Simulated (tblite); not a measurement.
Frequency calculation, with input and output: C₉H₂₀O₄

System: C₉H₂₀O₄ (tetraethyl orthocarbonate).
Method: GFN2-xTB harmonic vibrations, gas phase (tblite 0.8.0).

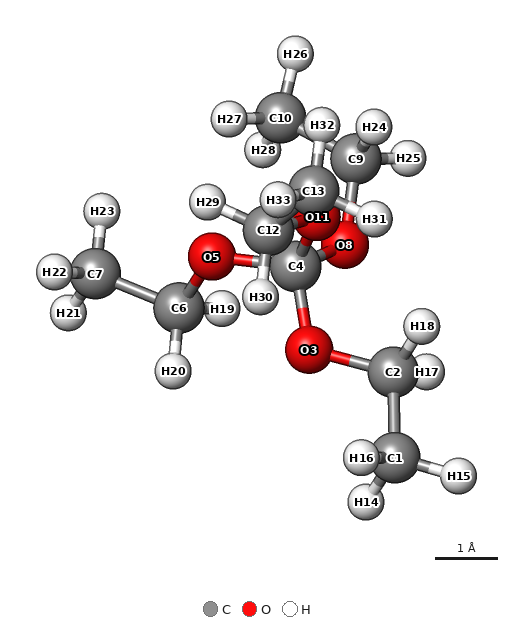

The structure (ball-and-stick view, seen at a tilt; atoms are numbered from 1 in the order of the input).

Input
```
{"job": {"kind": "ir", "xc": "GFN2-xTB", "basis": "xTB"}, "charge": 0, "multiplicity": 1}
C      3.633647     0.858567     0.162129
C      2.367872     0.525120    -0.608878
O      1.416171    -0.021384     0.304164
C      0.108503    -0.070197    -0.160262
O     -0.659785    -0.666415     0.826351
C     -0.201165    -1.945202     1.265541
C     -1.326625    -2.617208     2.033243
O      0.118356    -0.782684    -1.350452
C     -1.046692    -0.726506    -2.174301
C     -2.217591    -1.540940    -1.639374
O     -0.409472     1.189632    -0.402993
C     -0.530163     2.026458     0.747883
C     -0.718728     3.456922     0.273520
H      4.033989    -0.039530     0.623521
H      4.372946     1.273020    -0.517799
H      3.420893     1.582553     0.943937
H      2.571172    -0.211621    -1.393763
H      1.941550     1.421616    -1.074031
H      0.092252    -2.537393     0.391594
H      0.678193    -1.804906     1.903719
H     -0.989132    -3.583089     2.398895
H     -1.619540    -1.997434     2.875983
H     -2.191096    -2.760005     1.390631
H     -1.340418     0.317577    -2.312547
H     -0.698437    -1.135308    -3.126061
H     -3.036778    -1.501450    -2.352972
H     -2.552148    -1.134733    -0.688883
H     -1.922701    -2.577858    -1.496965
H     -1.388916     1.692870     1.340739
H      0.375312     1.926656     1.356874
H      0.135308     3.773089    -0.319383
H     -1.612228     3.527164    -0.340242
H     -0.821486     4.114442     1.132102
```

The first line tells a small driver script what to run in tblite; the rest is the geometry in Å.

Hardware: 2 CPU threads, shared host.

Launched with:
```bash
OMP_NUM_THREADS=2 python <driver script> task.json out
```

The program's output
```
mode    cm-1     km/mol
  1      25.2      0.15
  2      29.3      0.70
  3      44.7      0.08
  4      56.5      0.40
  5      79.2      1.89
  6      89.3      4.00
  7      95.2      3.38
  8     101.5      2.87
  9     131.0      4.27
 10     176.8      1.44
 11     186.5      0.12
 12     200.6      0.05
 13     212.2      0.78
 14     229.9      2.52
 15     231.5      2.92
 16     284.7      2.15
 17     305.2      0.08
 18     323.9      1.14
 19     340.2      3.75
 20     375.5      4.24
 21     420.6     31.85
 22     474.4      1.86
 23     561.4      1.09
 24     602.6      0.53
 25     685.8      4.41
 26     802.7      4.07
 27     828.3      3.62
 28     829.8      5.66
 29     835.0      0.52
 30     840.4      2.46
 31     923.2      0.11
 32     937.4      4.94
 33     940.5      3.00
 34     979.6      1.28
 35    1052.1    301.45
 36    1061.3    216.37
 37    1072.0    329.89
 38    1084.6    131.42
 39    1088.3     58.99
 40    1089.3     35.88
 41    1095.1     43.98
 42    1105.7     73.26
 43    1124.5     19.54
 44    1138.7     53.42
 45    1144.2     60.50
 46    1150.8     28.15
 47    1151.2      5.59
 48    1163.0    244.09
 49    1179.2    184.11
 50    1240.3      1.25
 51    1242.0      1.11
 52    1245.5      0.80
 53    1265.3      8.69
 54    1323.4      2.69
 55    1330.4      5.90
 56    1332.4      3.69
 57    1333.7      1.86
 58    1393.7      6.17
 59    1395.6      4.99
 60    1395.9     10.92
 61    1396.6      3.73
 62    1450.3      2.80
 63    1473.7      0.68
 64    1474.1      3.19
 65    1474.4      2.95
 66    1477.5      1.88
 67    1480.6      0.36
 68    1485.1      0.89
 69    1487.3      0.07
 70    1493.4      6.17
 71    1493.8      1.03
 72    1495.1      0.80
 73    1500.0      7.49
 74    2906.0     34.85
 75    2909.9     26.02
 76    2911.1     36.42
 77    2927.5     27.90
 78    2929.8     37.80
 79    2930.6     39.50
 80    2947.3     23.46
 81    2957.7     32.28
 82    3038.0     35.69
 83    3040.7     32.18
 84    3044.6     27.01
 85    3045.2     21.02
 86    3046.2     18.54
 87    3047.7     35.25
 88    3048.1     19.18
 89    3048.3     24.50
 90    3053.4     28.60
 91    3053.8     20.79
 92    3055.2     22.92
 93    3056.2      7.18
```

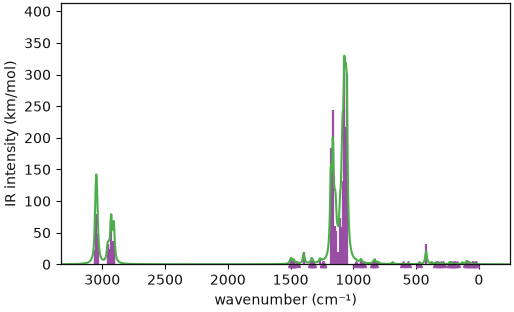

Harmonic infrared spectrum, unscaled: sticks (degenerate modes added up, dark ones marked on the axis) with a Lorentzian envelope of 16 cm⁻¹ full width, scaled to the tallest stick. 93 modes from 25 to 3056 cm⁻¹, none imaginary. The strongest line is at 1072 cm⁻¹ (330 km/mol).

Summary

- outcome: converged
- total energy: −1245.4254 eV
- zero-point energy: 178.0650 kcal/mol
- wall time: 1.9 s (CPU time 3.8 s)
- peak memory: 0.19 GiB

Hardware: 2 threads of Intel Xeon 6975P-C. The machine was shared with other jobs.
